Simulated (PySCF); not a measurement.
# C$_{6}$H$_{10}$OSi: what the fields show

Input

```
{"job": {"kind": "uv", "xc": "CAM-B3LYP", "basis": "def2-SVPD", "nstates": 8, "ntriplets": 3}, "charge": 0, "multiplicity": 1}
C     -2.605864    -0.598179    -0.981379
C     -2.059856    -0.145294     0.373423
C     -0.628769     0.264717     0.264588
C     -0.136305     1.510698     0.002990
O      1.204333     1.500563    -0.044582
C      1.613928     0.227652     0.183636
Si     3.456670    -0.092431     0.217676
C      0.514719    -0.565283     0.375427
H     -2.540743     0.212174    -1.703984
H     -3.646675    -0.900103    -0.889645
H     -2.031095    -1.440741    -1.358717
H     -2.146033    -0.964182     1.090831
H     -2.652472     0.696059     0.739265
H     -0.629253     2.450346    -0.155484
H      3.644595    -1.518586     0.483017
H      4.065935     0.710639     1.280309
H      4.043965     0.276099    -1.071936
H      0.524163    -1.617830     0.576245
```

Command:

```sh
OMP_NUM_THREADS=1 python probes_run.py task.json out
```

Geometry: GFN2-xTB.

All numbers below come from CAM-B3LYP/def2-SVPD, SCF density, gas phase in PySCF 2.14.0.

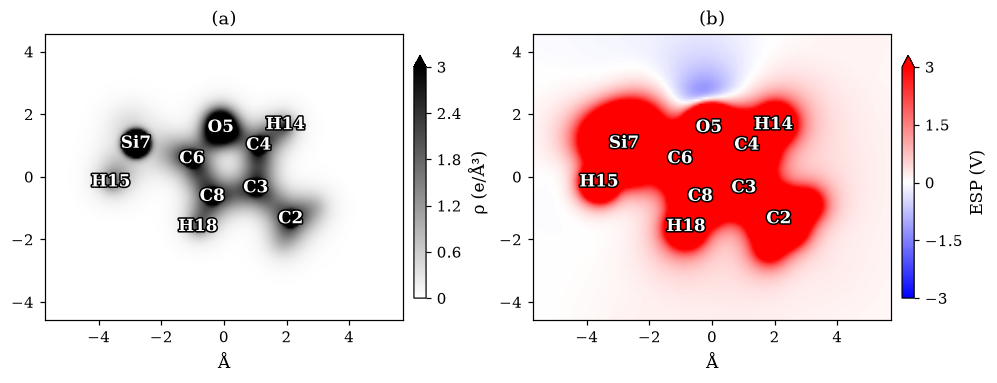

Figure 1. (a) total electron density; (b) electrostatic potential on the plane of atoms C4, C3 and C8.

Question: Describe what can be read from this map.

Answer:
- Atoms in the plane: C, O, Si and H.
- C–O (1.34 Å): ρ is about 2.4 e/Å³ halfway.
- C–C (1.37 Å): ρ is about 2.2 e/Å³ halfway.
- C–Si (1.87 Å): the density is about 0.97 e/Å³ at the midpoint.
- C–H (1.07 Å): ρ is about 2 e/Å³ halfway.
- C–C (1.42 Å): the density is about 2 e/Å³ at the midpoint.
- In this plane, outside the dense part of the molecule, the potential is most negative (−1.2 V) near O5.

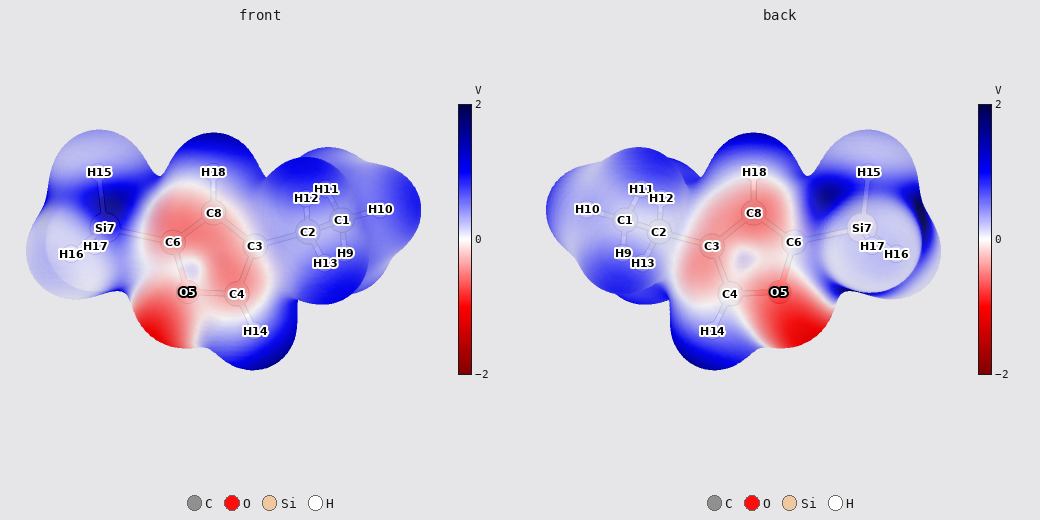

Figure 2. The electrostatic potential painted on the density surface at 0.004 e/bohr³, seen from the front and from behind; red is negative and blue positive.

Question: Describe the electrostatic potential map.

Answer: The most negative region (about −1.1 V, or −25 kcal/mol for a unit charge) lies over O5, the most positive (about +1.9 V, or +44 kcal/mol for a unit charge) over Si7. O5 is a likely acceptor of a hydrogen bond.

Question: What dipole moment does the calculation give?

Answer: Its dipole moment is 1.31 D.

Timing: the TDDFT CAM-B3LYP/def2-SVPD run behind this (18 atoms in its input) took 79 s of wall time on one thread of Arm Neoverse V2, with a peak memory of 1.2 GiB. The host was shared with other jobs, which can slow a run.
